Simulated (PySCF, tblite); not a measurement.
# C5H9AsO2: geometry, infrared bands, NMR shifts, spin-spin couplings, electronic excitations and core binding energies, part 3 of 3

tblite 0.8.0 and PySCF 2.14.0. Atoms count from 0. The steps go on from the part before.

### 9 Core holes by ΔSCF: SCAN, X2C

The job: settings as JSON, then the geometry in Å.

```
{"job": {"kind": "xps"}, "charge": 0, "multiplicity": 1}
O      1.774357    -0.959760    -1.802813
C      1.536145    -0.572222    -0.689766
O      2.507824    -0.254211     0.181393
C      0.158862    -0.383588    -0.102005
C     -0.105773     1.065012     0.323770
C     -1.479293     1.136823     0.987169
As    -1.728575    -0.570675     1.997268
C     -0.083743    -1.261526     1.127252
H      3.347030    -0.408603    -0.278473
H     -0.544145    -0.665747    -0.901260
H     -0.031797     1.754469    -0.533177
H      0.678451     1.360716     1.039962
H     -1.560337     1.992697     1.672038
H     -2.285528     1.225932     0.245323
H     -2.672172    -1.191830     0.967463
H      0.745681    -1.154093     1.842802
H     -0.186457    -2.328520     0.883354
```

With the program's defaults for keys left out, this is: delta-SCF UKS SCAN, pcX-2 on the ionised atom, pcseg-1 elsewhere, spin-free X2C.

The program printed:

```text
ground state, core basis on atom 0 (O), 201 functions
  cycle   1  E = -2601.63847565  |g| = 1.00e+00
  cycle   2  E = -2601.00393491  |g| = 2.04e+00
  cycle   3  E = -2601.78658094  |g| = 4.77e-01
  cycle   4  E = -2601.82988231  |g| = 1.18e-01
  cycle   5  E = -2601.83239864  |g| = 3.35e-02
  cycle   6  E = -2601.83261785  |g| = 1.41e-02
  cycle   7  E = -2601.83265757  |g| = 5.94e-03
  cycle   8  E = -2601.83266792  |g| = 1.80e-03
  cycle   9  E = -2601.83266791  |g| = 4.36e-04
  E(ground) = -2601.75144732 Eh
hole in O 1s of atom 0
  cycle   1  E = -2581.23910773  |g| = 2.22e+00
  cycle   2  E = -2579.60782220  |g| = 2.44e+00
  cycle   3  E = -2581.53696405  |g| = 9.24e-01
  cycle   4  E = -2582.00223378  |g| = 4.05e-01
  cycle   5  E = -2582.05813915  |g| = 1.67e-01
  cycle   6  E = -2582.06759223  |g| = 9.18e-02
  cycle   7  E = -2582.07119740  |g| = 2.22e-02
  cycle   8  E = -2582.07148513  |g| = 6.46e-03
  cycle   9  E = -2582.07150059  |g| = 3.23e-03
  cycle  10  E = -2582.07150576  |g| = 9.79e-04
  cycle  11  E = -2582.07150635  |g| = 4.54e-04
  E(ion) = -2581.99185795 Eh   <S^2> = 0.7653   hole on atom = 1.000   binding energy = 537.686 eV
ground state, core basis on atom 1 (C), 201 functions
  cycle   1  E = -2601.81059081  |g| = 8.90e-02
  cycle   2  E = -2601.80575297  |g| = 1.73e-01
  cycle   3  E = -2601.81131457  |g| = 2.91e-02
  cycle   4  E = -2601.81145058  |g| = 1.30e-02
  cycle   5  E = -2601.81148190  |g| = 1.23e-03
  cycle   6  E = -2601.81147874  |g| = 3.86e-04
  E(ground) = -2601.73280091 Eh
hole in C 1s of atom 1
  cycle   1  E = -2590.43599928  |g| = 1.51e+00
  cycle   2  E = -2586.02899430  |g| = 2.92e+00
  cycle   3  E = -2590.54843410  |g| = 8.43e-01
  cycle   4  E = -2590.70232599  |g| = 6.76e-01
  cycle   5  E = -2590.87972150  |g| = 4.52e-01
  cycle   6  E = -2590.95386425  |g| = 2.49e-01
  cycle   7  E = -2590.97364435  |g| = 1.42e-01
  cycle   8  E = -2590.98883831  |g| = 4.39e-02
  cycle   9  E = -2590.99000398  |g| = 1.96e-02
  cycle  10  E = -2590.99027742  |g| = 4.37e-03
  cycle  11  E = -2590.99027247  |g| = 4.89e-03
  cycle  12  E = -2590.99028973  |g| = 1.72e-03
  cycle  13  E = -2590.99029227  |g| = 6.14e-04
  cycle  14  E = -2590.99029225  |g| = 2.44e-04
  E(ion) = -2590.91013547 Eh   <S^2> = 0.8834   hole on atom = 1.000   binding energy = 294.500 eV
ground state, core basis on atom 2 (O), 201 functions
  cycle   1  E = -2601.83236040  |g| = 1.00e-01
  cycle   2  E = -2601.83066031  |g| = 1.05e-01
  cycle   3  E = -2601.83150415  |g| = 7.93e-02
  cycle   4  E = -2601.83265808  |g| = 1.53e-02
  cycle   5  E = -2601.83270170  |g| = 1.07e-03
  cycle   6  E = -2601.83269962  |g| = 4.48e-04
  E(ground) = -2601.75164900 Eh
hole in O 1s of atom 2
  cycle   1  E = -2581.17598883  |g| = 2.22e+00
  cycle   2  E = -2578.20861392  |g| = 2.92e+00
  cycle   3  E = -2581.41824374  |g| = 1.07e+00
  cycle   4  E = -2581.73923639  |g| = 7.94e-01
  cycle   5  E = -2581.91292048  |g| = 3.49e-01
  cycle   6  E = -2581.97553420  |g| = 1.54e-01
  cycle   7  E = -2581.98902728  |g| = 2.43e-02
  cycle   8  E = -2581.98926763  |g| = 1.25e-02
  cycle   9  E = -2581.98934899  |g| = 3.87e-03
  cycle  10  E = -2581.98935470  |g| = 1.50e-03
  cycle  11  E = -2581.98935721  |g| = 6.15e-04
  cycle  12  E = -2581.98935756  |g| = 2.18e-04
  E(ion) = -2581.90881623 Eh   <S^2> = 0.7625   hole on atom = 1.000   binding energy = 539.951 eV
ground state, core basis on atom 3 (C), 201 functions
  cycle   1  E = -2601.80460500  |g| = 8.37e-02
  cycle   2  E = -2601.80260671  |g| = 1.20e-01
  cycle   3  E = -2601.80505625  |g| = 3.59e-02
  cycle   4  E = -2601.80518333  |g| = 2.58e-02
  cycle   5  E = -2601.80531143  |g| = 2.39e-03
  cycle   6  E = -2601.80531367  |g| = 5.67e-04
  cycle   7  E = -2601.80531200  |g| = 1.08e-04
  E(ground) = -2601.72684141 Eh
hole in C 1s of atom 3
  cycle   1  E = -2590.53058492  |g| = 1.52e+00
  cycle   2  E = -2589.10882977  |g| = 2.31e+00
  cycle   3  E = -2590.96168346  |g| = 5.85e-01
  cycle   4  E = -2590.96127265  |g| = 6.05e-01
  cycle   5  E = -2591.09799011  |g| = 1.49e-01
  cycle   6  E = -2591.10571118  |g| = 6.76e-02
  cycle   7  E = -2591.10746400  |g| = 9.20e-03
  cycle   8  E = -2591.10749955  |g| = 6.23e-03
  cycle   9  E = -2591.10751812  |g| = 2.32e-03
  cycle  10  E = -2591.10752396  |g| = 1.28e-03
  cycle  11  E = -2591.10752239  |g| = 5.90e-04
  cycle  12  E = -2591.10752289  |g| = 1.74e-04
  E(ion) = -2591.02807778 Eh   <S^2> = 0.7704   hole on atom = 1.000   binding energy = 291.128 eV
ground state, core basis on atom 4 (C), 201 functions
  cycle   1  E = -2601.80448566  |g| = 5.81e-02
  cycle   2  E = -2601.80445290  |g| = 2.14e-02
  cycle   3  E = -2601.80444742  |g| = 2.14e-02
  cycle   4  E = -2601.80455106  |g| = 5.61e-03
  cycle   5  E = -2601.80455978  |g| = 8.65e-04
  cycle   6  E = -2601.80455740  |g| = 2.94e-04
  E(ground) = -2601.72580759 Eh
hole in C 1s of atom 4
  cycle   1  E = -2590.54188474  |g| = 1.52e+00
  cycle   2  E = -2589.53131102  |g| = 2.04e+00
  cycle   3  E = -2591.02630938  |g| = 4.51e-01
  cycle   4  E = -2591.01425510  |g| = 4.99e-01
  cycle   5  E = -2591.11064519  |g| = 1.13e-01
  cycle   6  E = -2591.11509383  |g| = 4.48e-02
  cycle   7  E = -2591.11603125  |g| = 1.02e-02
  cycle   8  E = -2591.11608371  |g| = 4.59e-03
  cycle   9  E = -2591.11609419  |g| = 2.14e-03
  cycle  10  E = -2591.11609691  |g| = 1.13e-03
  cycle  11  E = -2591.11609778  |g| = 5.03e-04
  cycle  12  E = -2591.11609987  |g| = 1.89e-04
  E(ion) = -2591.03633948 Eh   <S^2> = 0.7699   hole on atom = 1.000   binding energy = 290.875 eV
ground state, core basis on atom 5 (C), 201 functions
  cycle   1  E = -2601.80529222  |g| = 5.83e-02
  cycle   2  E = -2601.80523925  |g| = 2.35e-02
  cycle   3  E = -2601.80524296  |g| = 2.29e-02
  cycle   4  E = -2601.80536681  |g| = 5.36e-03
  cycle   5  E = -2601.80537574  |g| = 1.05e-03
  cycle   6  E = -2601.80537308  |g| = 3.30e-04
  E(ground) = -2601.72646310 Eh
hole in C 1s of atom 5
  cycle   1  E = -2590.54581031  |g| = 1.52e+00
  cycle   2  E = -2589.34149360  |g| = 2.11e+00
  cycle   3  E = -2591.04201829  |g| = 4.39e-01
  cycle   4  E = -2591.06050956  |g| = 4.17e-01
  cycle   5  E = -2591.12248580  |g| = 1.61e-01
  cycle   6  E = -2591.13285400  |g| = 3.62e-02
  cycle   7  E = -2591.13341791  |g| = 1.21e-02
  cycle   8  E = -2591.13349498  |g| = 5.34e-03
  cycle   9  E = -2591.13351277  |g| = 1.94e-03
  cycle  10  E = -2591.13351555  |g| = 9.76e-04
  cycle  11  E = -2591.13351667  |g| = 4.56e-04
  E(ion) = -2591.05359574 Eh   <S^2> = 0.7723   hole on atom = 1.000   binding energy = 290.424 eV
ground state, core basis on atom 7 (C), 201 functions
  cycle   1  E = -2601.80533330  |g| = 5.70e-02
  cycle   2  E = -2601.80530544  |g| = 1.82e-02
  cycle   3  E = -2601.80524794  |g| = 2.33e-02
  cycle   4  E = -2601.80538893  |g| = 4.88e-03
  cycle   5  E = -2601.80539364  |g| = 1.43e-03
  cycle   6  E = -2601.80539511  |g| = 3.50e-04
  E(ground) = -2601.72639479 Eh
hole in C 1s of atom 7
  cycle   1  E = -2590.54188251  |g| = 1.52e+00
  cycle   2  E = -2589.43356682  |g| = 2.07e+00
  cycle   3  E = -2591.03527438  |g| = 4.60e-01
  cycle   4  E = -2591.03012245  |g| = 4.98e-01
  cycle   5  E = -2591.12401544  |g| = 1.25e-01
  cycle   6  E = -2591.13029595  |g| = 3.33e-02
  cycle   7  E = -2591.13075640  |g| = 1.43e-02
  cycle   8  E = -2591.13085175  |g| = 4.53e-03
  cycle   9  E = -2591.13086421  |g| = 1.74e-03
  cycle  10  E = -2591.13086648  |g| = 1.05e-03
  cycle  11  E = -2591.13086762  |g| = 4.64e-04
  E(ion) = -2591.05111945 Eh   <S^2> = 0.7727   hole on atom = 1.000   binding energy = 290.489 eV
```

Wall time 92 s (1 thread of Arm Neoverse V1, shared host); peak memory 0.84 GiB.

Binding energies by hole, beside the orbital energy of the ground state; the difference holds orbital relaxation and, for a density functional, its self-interaction error:

```
     hole  stands for             environment          ΔSCF (eV)  −ε (eV)   ⟨S²⟩
O1s on O0          O0         carbonyl oxygen             537.69    516.4  0.765
C1s on C1          C1  carboxylic acid carbon  294.50 (doubtful)    277.2  0.883
O1s on O2          O2    acid hydroxyl oxygen             539.95    518.1  0.762
C1s on C3          C3  sp3 CH α to a carbonyl             291.13    274.4  0.770
C1s on C4          C4       sp3 CH2 in a ring             290.88    274.1  0.770
C1s on C5          C5    sp3 CH2 bonded to As             290.42    274.0  0.772
C1s on C7          C7    sp3 CH2 bonded to As             290.49    274.1  0.773
```

Doubtful: the ion did not converge, its hole moved, or its ⟨S²⟩ is well above 0.75.

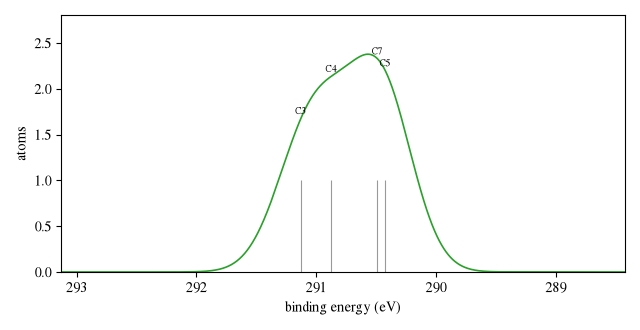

The C1s photoelectron lines, weighted by the number of atoms. Only 4 of the 5 C atoms are covered by sound results. Lines are broadened to a width of 0.60 eV (Gaussian).

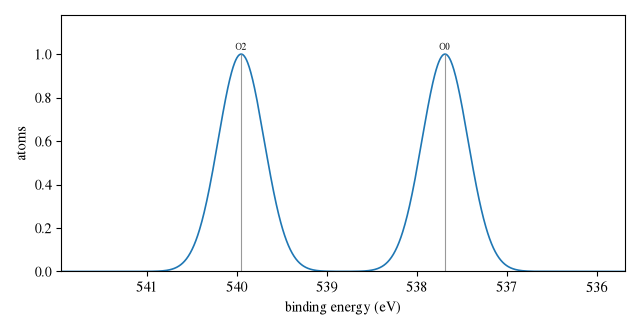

The O1s photoelectron lines, weighted by the number of atoms. Lines are broadened to a width of 0.60 eV (Gaussian).

### 10 Run by run: NMR shifts

Shifts (ppm) of some atoms, chosen among heavy atoms and hydrogens apart, with basis size and wall time:

```
              run     C1    C5   H14   H10     O0     O2  As6  functions  time
    PBE0/pcSseg-1  177.9  20.1  3.46  2.22  448.3  205.0  430        205  33 s
mPW1PW91/pcSseg-1  178.1  20.4  3.45  2.20  447.8  204.6  428        205  31 s
```

### 11 Results

What follows sums up all 3 parts.

| quantity | value |
| --- | --- |
| strongest single infrared mode (GFN2-xTB) | 1861 cm⁻¹, 799 km/mol |
| zero-point energy (GFN2-xTB) | 81.9 kcal/mol |
| point group | C1 |
| rotational constants (main isotopes) | 3.44, 0.72, 0.68 GHz |
| 13C shifts against TMS (PBE0/pcSseg-1) | 177.9, 53.4, 37.6, 29.1, 20.1 ppm |
| 1H shifts against TMS (PBE0/pcSseg-1) | 5.47, 3.46, 2.23, 2.22, 1.99, 1.89, 1.70, 1.60, 1.58 ppm |
| 17O shifts against H2O (PBE0/pcSseg-1) | 448.3, 205.0 ppm |
| 75As shifts against AsH3 (PBE0/pcSseg-1) | 430 ppm |
| largest coupling of the table (B3LYP/pcSseg-1+pcJ-1) | 1J(C,H) C7–H16, 145.9 Hz |
| lowest singlet (PBE0/def2-SVPD) | 5.59 eV (222 nm), f = 0.026 |
| brightest single state of those computed | state 6, 7.10 eV, f = 0.140 |
| lowest triplet | 4.95 eV |
| vertical ionisation energy (ΔSCF) | 8.94 eV |
| C1s binding energies, SCAN/pcX-2 (standing for 4 of 5 atoms) | C3 291.13, C4 290.88, C7 290.49, C5 290.42 eV |
| O1s binding energies, SCAN/pcX-2 | O2 539.95, O0 537.69 eV |
| range of the shift of As6 | 428 to 430 ppm |

In words: No mode is imaginary among the 45: a minimum at this level. The strongest single mode, at 1861 cm⁻¹, moves mainly H14. Unscaled tight-binding wavenumbers are off by several per cent, some by more. Its intensities can rank the bands wrongly. Relaxing lowered the energy by 0.088 eV in 5 steps; the close pair that moved most is C1–C3, from 1.473 to 1.509 Å (PBE0/def2-SVP). The most deshielded carbon is C1 (carboxylic acid carbon), at 177.9 ppm: it is a carbonyl in resonance with an O or N lone pair, the region of acids, esters and amides. At PBE0/pcSseg-1: Shielding is most anisotropic at O0 (span 591 ppm, paramagnetic term -515 ppm). Couplings across rotatable bonds belong to this one conformer; where others are populated, the observed values are averages. The orbital energy would give 7.05 eV for ionisation, ΔSCF gives 8.94 eV. The C1s levels kept as sound span 0.70 eV, from C5 (sp3 CH2 bonded to As) up to C3 (sp3 CH α to a carbonyl). Only 4 of the 5 C atoms are covered by sound results. O2 (acid hydroxyl oxygen) binds its O1s electron 2.27 eV more tightly than O0 (carbonyl oxygen). Across the 2 runs the shift of As6 moves most, between 428 (mPW1PW91/pcSseg-1) and 430 ppm (PBE0/pcSseg-1). Spin-orbit coupling is left out, which matters for shieldings and couplings at and beside the heavy atoms.
